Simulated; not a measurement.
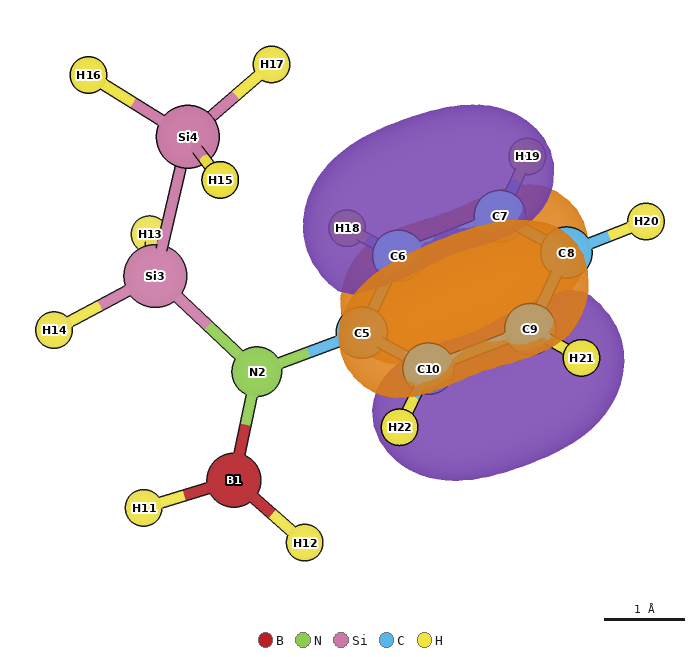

C6H12BNSi2 (SMILES BN([SiH2][SiH3])c1ccccc1). The HOMO−1 at ±0.08 Å⁻³ᐟ² (orange and purple are the two phases), seen across its widest extent.

Geometry: PBE0-D4/def2-TZVP.

Level of theory: RKS PBE0-D4/def2-TZVPP.

```tsv
atom	x (Å)	y (Å)	z (Å)
B	-1.3327	-2.3276	-0.6364
N	-0.9718	-1.1223	-0.0146
Si	-1.4571	-0.7577	1.6474
Si	0.3709	0.1295	2.8174
C	-0.1633	-0.1512	-0.6667
C	-0.5197	1.1934	-0.6346
C	0.2815	2.1447	-1.2465
C	1.4433	1.7651	-1.8992
C	1.8007	0.4247	-1.9318
C	1.0087	-0.5282	-1.3143
H	-1.9887	-3.1171	-0.0226
H	-0.9879	-2.5375	-1.7624
H	-2.5873	0.2138	1.6707
H	-1.9307	-2.0261	2.2517
H	1.5937	-0.6619	2.5162
H	0.0915	0.0407	4.2776
H	0.6138	1.5533	2.4698
H	-1.4398	1.4929	-0.1446
H	-0.0109	3.1879	-1.2168
H	2.0693	2.5089	-2.3774
H	2.7115	0.1175	-2.4331
H	1.2953	-1.5729	-1.3213
```

> Where does this orbital lie, and at what energy?

It lies mainly on C9 (about 20 %), C6 (about 20 %), C10 (about 20 %) and C7 (about 20 %). Its energy is −7.55 eV.

Time and hardware: the PBE0-D4/def2-TZVPP single point behind this (22 atoms in its input) took 7 s of wall time on one NVIDIA H100 GPU, with 4 threads of AMD EPYC 7R13. The host and GPU were shared, so the time is rough. The program was a development build.
